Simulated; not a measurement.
# Unstable phonons of GeF₂

GeF₂ (space group P4₂/mnm, No. 136), with a = 5.239 Å and c = 3.549 Å. Frequencies computed with PBE by linear response on a 2 × 2 × 4 mesh of wavevectors, at the computed lattice constants.

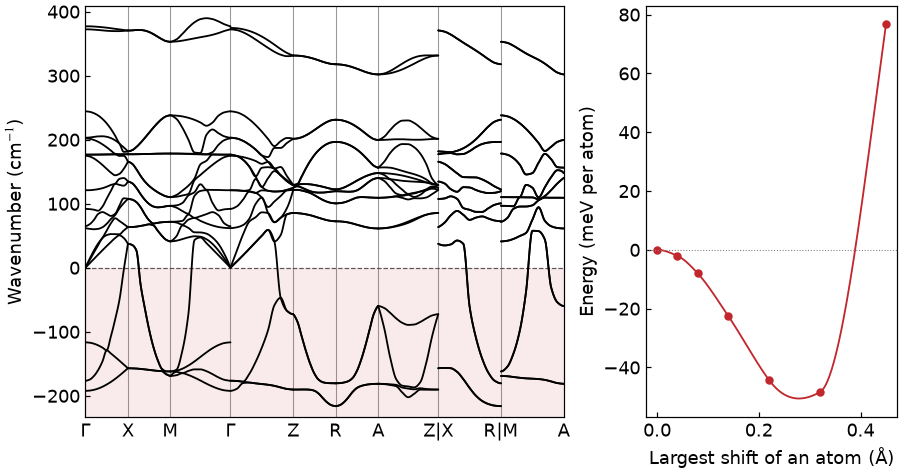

Imaginary frequencies are drawn below zero, as usual. Four branches dip below zero; the softest mode has 216i cm⁻¹, at R. In the harmonic approximation the energy therefore falls when the atoms are displaced along that mode, so this structure of GeF₂ isn't a minimum of the energy with PBE. In it F has 83 % of the kinetic energy. The right-hand panel shows the energy as the atoms are moved along this pattern in the fixed cell: it falls to −48.4 meV per atom at a shift of about 0.32 Å and then rises again, one side of a double well. Interpolated over the whole Brillouin zone, roughly 19 % of the modes are imaginary. Vibrations at finite temperature, which this calculation leaves out, can still hold such a structure together.

The structure was drawn up for calculations; no measured crystal of this kind stands behind it.

Cost of the run (DFPT phonons, PBE, GeF2, 6 atoms, k-mesh 4×4×8, cutoff 420 eV, q-mesh 2×2×4): 1.9 min of wall time on 8 threads of Arm Neoverse V2, shared host.
